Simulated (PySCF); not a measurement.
**C2H9O2Si3 (doublet): density, localisation and related maps**

```xyz
16

C    -2.7230   -0.2583    0.9320
C    -1.3821   -0.1067    0.2738
O    -0.9622    0.9219   -0.2543
Si   -0.2513   -1.6175    0.2640
O     0.8097   -1.0748   -0.8208
Si    1.0118    0.4455   -1.4439
Si    2.6980    1.5714   -0.3248
H    -3.2543   -1.0043    0.3763
H    -2.5791   -0.6379    1.9434
H    -3.3582    0.6198    0.9604
H    -0.8443   -2.8142   -0.2918
H     0.4456   -1.7978    1.5207
H     1.0242   -0.0583   -2.8339
H     3.3090    2.4939   -1.3152
H     2.1064    2.3543    0.7739
H     3.9420    0.9720    0.2287
```

Geometry: GFN2-xTB.

Computed with UKS B3LYP, pcH-1 on C H O Si, non-relativistic, mean-field spin-orbit, GIAO in PySCF 2.14.0, density-fitted response routines.

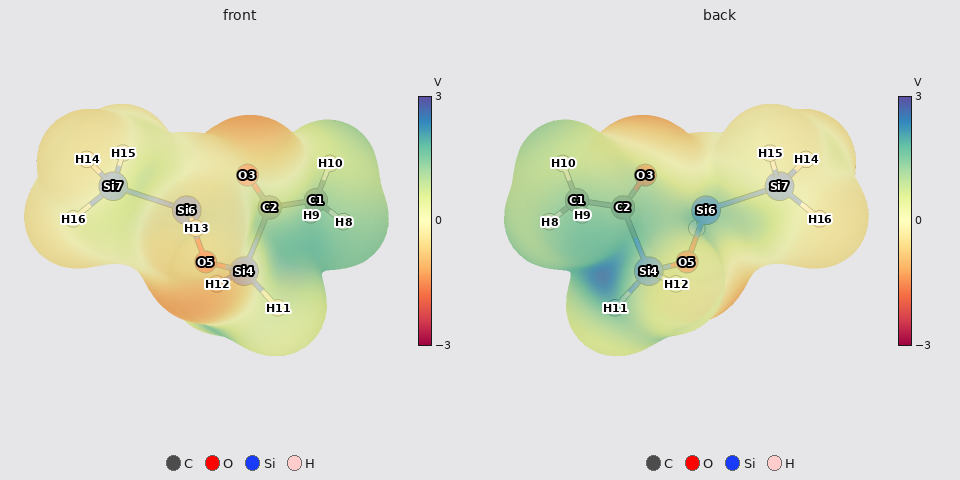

Figure 1. The electrostatic potential painted on the density surface at 0.002 e/bohr³, seen from the front and from behind; the colour scale runs from red (negative) to blue (positive).

Where is the surface potential most negative and most positive?

The most negative region (about −1.2 V) lies over O5, the most positive (about +2.3 V) over Si4. O5 is a likely acceptor of a hydrogen bond.

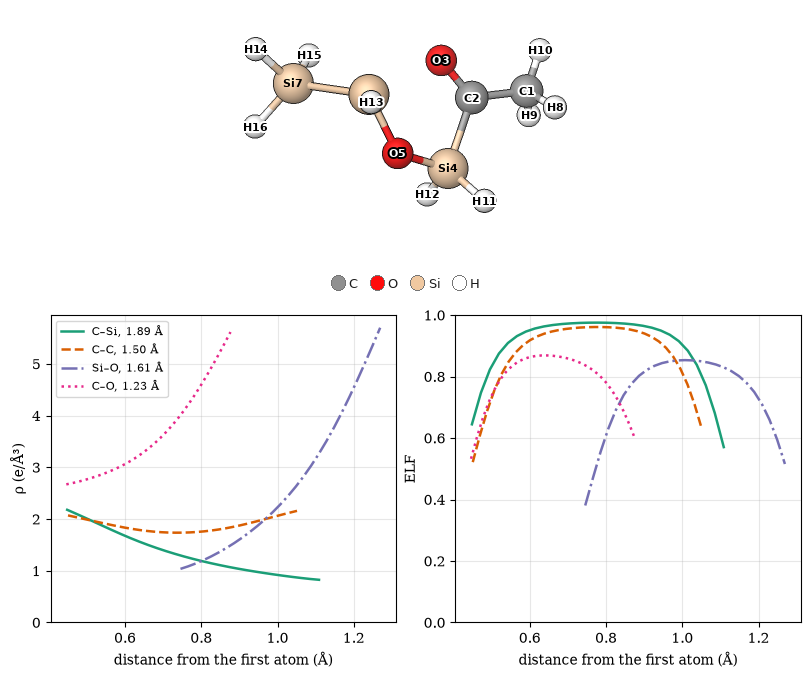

Figure 2. Electron density and electron localisation function along straight lines between neighbouring atoms. The curves leave out the atomic cores. The structure is drawn too.

Compare the contacts.

C–Si (1.89 Å): the density is about 0.98 e/Å³ at the midpoint; the ELF peaks at about 1 between the atoms; a shared electron pair.
C–C (1.50 Å): ρ is about 1.7 e/Å³ halfway; the ELF peaks at about 0.95 between the atoms; a covalent bond.
Si–O (1.61 Å): ρ at the midpoint is about 1.2 e/Å³; the ELF peaks at about 0.85 between the atoms, as expected for a polar covalent bond.
C–O (1.23 Å): ρ is about 3.1 e/Å³ halfway; the ELF peaks at about 0.85 between the atoms: a short, strongly polar bond.

The PySCF run behind this (16 atoms in its input) took 1.8 min of wall time on one thread of Arm Neoverse V2, with a peak memory of 1.1 GiB. The host was shared with other jobs.
